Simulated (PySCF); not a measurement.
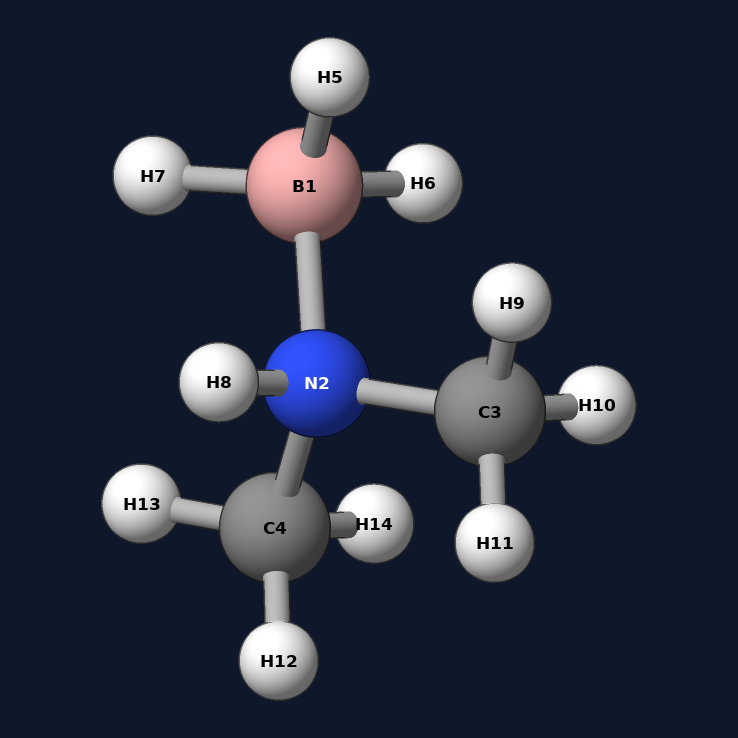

Computed geometry: PBE0-D3(BJ)/def2-SVP optimisation. No frequency run is at hand to confirm it as a minimum. Method: GIAO WP04/pcSseg-2 NMR shielding, non-relativistic, gas phase (PySCF 2.14.0). Principal shieldings σ11 ≤ σ22 ≤ σ33, span Ω = σ33 − σ11, skew κ = 3(σiso − σ22)/Ω.

Give the shielding tensors of the N atoms.

| atom | σ11 | σ22 | σ33 | σiso | Ω | κ |
| --- | --- | --- | --- | --- | --- | --- |
| N2 | 179.7 | 188.0 | 209.6 | 192.4 | 29.9 | 0.44 |

Shieldings and span in ppm.

Timing: the WP04/pcSseg-2 NMR shielding run behind this (14 atoms in its input) took 42 s of wall time on one thread of Arm Neoverse V1, with a peak memory of 1.1 GiB. The host was shared with other jobs, which can slow a run.
